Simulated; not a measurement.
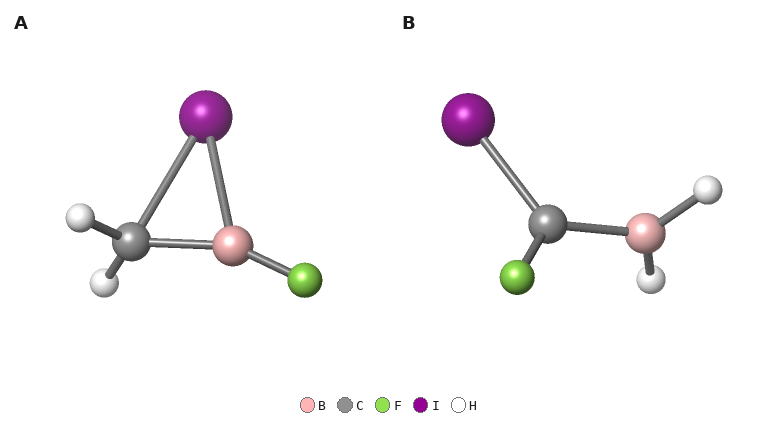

2 stationary structures of one formula. State: charge +1, singlet. Geometries: PBE0-D4/def2-TZVP. Electronic energies: PBE-D4/def2-TZVPP, without zero-point energy. No frequency run is at hand to confirm each as a minimum.

Question: Rank them by energy, lowest first.

Answer: A is lowest (Cs); B lies 294.6 kJ/mol above it (Cs).

Two timed runs behind this (PBE-D4/def2-TZVPP; inputs of 6 atoms) needed 1.3 s of wall time each, on 2 threads of Intel Xeon Platinum 8488C. The hosts were shared, so the times are rough. The program was a development build.
